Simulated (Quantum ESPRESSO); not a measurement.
# Changing the functional: revPBE, GBRV ultrasoft, PBE files against PBE, 14 surfaces

How far does the work function move when only the functional is swapped on fixed atoms, and is the shift the same for all surfaces?

Set-up. Quantum ESPRESSO 7.5 (pw.x, pp.x): slabs at the tabulated lattice constant, outer layers relaxed under PBE by the unnamed code (PAW) or by pw.x, 16 to 19 Å of vacuum, cold smearing of 0.02 Ry, SCF threshold 1e-7 Ry, k-spacings of 0.17 to 0.35 Å⁻¹ (2π included); slabs of magnetic metals were started with moments, and † marks those that keep one. The work function is the vacuum level of the electrostatic potential less the Fermi level. Covered slabs use open boundaries (ESM, bc1). The reference is PBE with GBRV ultrasoft files; atoms and mesh stay. The files were made under PBE and input_dft overrides the functional.

The runs side by side:

| surface | PBE, GBRV (eV) | revPBE, GBRV ultrasoft, PBE files (eV) | shift (eV) | cutoff (Ry), new and old | CPU time, new over old |
| --- | --- | --- | --- | --- | --- |
| Mo(100), 5 layers + Ga on top | 4.28 | 4.19 | −0.09 | 40, 40 | 0.4 |
| Al(111), 5 layers + Si on hcp | 4.47 | 4.39 | −0.08 | 40, 40 | 1.0 |
| Ag(111), 5 layers | 4.53 | 4.37 | −0.16 | 40, 40 | 1.0 |
| Li(100), 5 layers + B on hollow, sunk into the top layer | 4.54 | 4.42 | −0.12 | 40, 40 | 0.7 |
| Nb(110), 5 layers | 4.55 | 4.47 | −0.08 | 40, 40 | 1.0 |
| Cu(100), 7 layers | 4.57 | 4.41 | −0.15 | 40, 40 | 1.5 |
| Sc(0001), 4 layers + Al on top | 4.59 | 4.52 | −0.07 | 40, 40 | 0.8 |
| Ta(100), 5 layers + Br on bridge | 4.62 | 4.52 | −0.10 | 40, 40 | 1.2 |
| Hf(0001), 4 layers + Ga on fcc | 4.70 | 4.62 | −0.08 | 40, 40 | 0.1 |
| Rh(110), 7 layers | 4.72 | 4.56 | −0.16 | 40, 40 | 1.0 |
| Ta(110), 5 layers | 4.78 | 4.68 | −0.09 | 40, 40 | 0.9 |
| K(110), 5 layers + Si on longbridge | 4.83 | 4.77 | −0.06 | 40, 40 | 1.5 |
| Au(110), 7 layers | 4.91 | 4.77 | −0.14 | 40, 40 | 0.9 |
| Pt(100), 5 layers + P on bridge | 4.92 | 4.85 | −0.08 | 40, 40 | 1.1 |

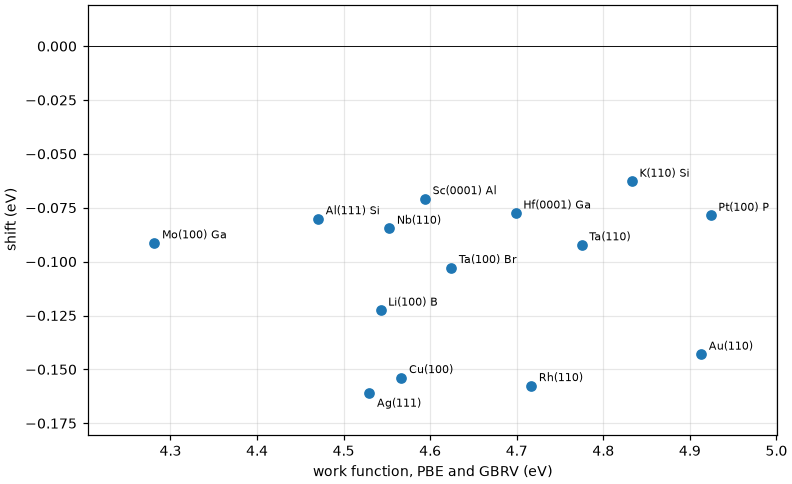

Shift of the work function against its PBE value.

**Reading.** The shift runs from −0.16 eV (Ag(111), 5 layers) to −0.06 eV (K(110), 5 layers + Si on longbridge), with a median of −0.09 eV. It is not rigid: the spread is 0.10 eV. The new level costs 1.0 times the reference's CPU time in the median.

**Limits.** Rows were grouped by their PBE work function; over all 46 surfaces run at this level the shift spans −0.19 to +0.56 eV. Levels carry 0.01 to 0.02 eV of SCF slack. CPU times come from shared hosts of several kinds and are rough.

Measured cost of this study's runs, whether or not they are used above, on shared hosts:

| program | run | level | formula | atoms | k-mesh | cutoff | hardware | runs | wall time |
| --- | --- | --- | --- | --- | --- | --- | --- | --- | --- |
| Quantum ESPRESSO's pw.x | SCF | PBE | various | 5 to 7 | 8×8×1 to 12×12×1 | 40 Ry | 4 MPI ranks of Arm Neoverse V1 | 6 | 72 s to 17 min each |
| Quantum ESPRESSO's pp.x | post-processing | PBE | various | 5 to 7 | – | – | 4 MPI ranks of Arm Neoverse V1 | 4 | 0.82 to 1.2 s each |
| Quantum ESPRESSO's pw.x | SCF | revPBE | various | 5 to 7 | 8×8×1 to 12×12×1 | 40 Ry | 4 MPI ranks of Arm Neoverse V1 | 4 | 71 s to 7.3 min each |
| Quantum ESPRESSO's pw.x | SCF | PBE | Al5Si; Li5B | 6 | 8×8×1 to 12×12×1 | 40 Ry | 2 MPI ranks of Arm Neoverse V2 | 4 | 75 s to 2.4 min each |
| Quantum ESPRESSO's pp.x | post-processing | PBE | Al5Si; Li5B | 6 | – | – | 2 MPI ranks of Arm Neoverse V2 | 2 | 0.88 to 0.99 s each |
| Quantum ESPRESSO's pw.x | SCF | revPBE | Al5Si; Li5B | 6 | 8×8×1 to 12×12×1 | 40 Ry | 2 MPI ranks of Arm Neoverse V2 | 2 | 74 s to 1.7 min each |
| Quantum ESPRESSO's pw.x | SCF | PBE | various | 5 to 6 | 8×8×1 to 12×12×1 | 40 Ry | 4 MPI ranks of Arm Neoverse V2 | 8 | 40 s to 11 min each |
| Quantum ESPRESSO's pp.x | post-processing | PBE | various | 5 to 6 | – | – | 4 MPI ranks of Arm Neoverse V2 | 5 | 0.75 to 1.1 s each |
| Quantum ESPRESSO's pw.x | SCF | revPBE | various | 5 to 6 | 8×8×1 to 12×12×1 | 40 Ry | 4 MPI ranks of Arm Neoverse V2 | 5 | 41 s to 4.3 min each |
| Quantum ESPRESSO's pp.x | post-processing | revPBE | Ag; Ta | 5 | – | – | 4 MPI ranks of Arm Neoverse V2 | 2 | 0.77 to 0.87 s each |
| Quantum ESPRESSO's pp.x | post-processing | revPBE | Nb; Cu | 5 to 7 | – | – | 4 MPI ranks of Arm Neoverse V1 | 2 | 0.83 s each |
| Quantum ESPRESSO's pw.x | SCF | PBE | Rh | 7 | 8×10×1 | 40 Ry | 8 MPI ranks of Arm Neoverse V2 | 1 | 60 s |
| Quantum ESPRESSO's pp.x | post-processing | PBE | Rh | 7 | – | – | 8 MPI ranks of Arm Neoverse V2 | 1 | 0.83 s |
| Quantum ESPRESSO's pw.x | SCF | revPBE | Rh | 7 | 8×10×1 | 40 Ry | 8 MPI ranks of Arm Neoverse V2 | 1 | 62 s |
| Quantum ESPRESSO's pp.x | post-processing | revPBE | Rh | 7 | – | – | 8 MPI ranks of Arm Neoverse V2 | 1 | 0.82 s |
| Quantum ESPRESSO's pw.x | SCF | PBE | K5Si | 6 | 6×6×1 | 40 Ry | 4 MPI ranks of AMD EPYC 9R14 (Zen 4) | 2 | 2.7 to 2.9 min each |
| Quantum ESPRESSO's pp.x | post-processing | PBE | K5Si | 6 | – | – | 4 MPI ranks of AMD EPYC 9R14 (Zen 4) | 1 | 2.1 s |
| Quantum ESPRESSO's pw.x | SCF | revPBE | K5Si | 6 | 6×6×1 | 40 Ry | 4 MPI ranks of AMD EPYC 9R14 (Zen 4) | 1 | 4 min |
| Quantum ESPRESSO's pw.x | SCF | PBE | Au | 7 | 8×8×1 | 40 Ry | 4 MPI ranks of Intel Xeon Platinum 8259CL at 2.50GHz (Skylake/Cascade Lake) | 1 | 2.1 min |
| Quantum ESPRESSO's pp.x | post-processing | PBE | Au | 7 | – | – | 4 MPI ranks of Intel Xeon Platinum 8259CL at 2.50GHz (Skylake/Cascade Lake) | 1 | 1.9 s |
| Quantum ESPRESSO's pw.x | SCF | revPBE | Au | 7 | 8×8×1 | 40 Ry | 4 MPI ranks of Intel Xeon Platinum 8259CL at 2.50GHz (Skylake/Cascade Lake) | 1 | 1.9 min |
| Quantum ESPRESSO's pp.x | post-processing | revPBE | Au | 7 | – | – | 4 MPI ranks of Intel Xeon Platinum 8259CL at 2.50GHz (Skylake/Cascade Lake) | 1 | 1.9 s |

Each time is that of one step. Some steps read the files of earlier runs, which need not all be listed here.
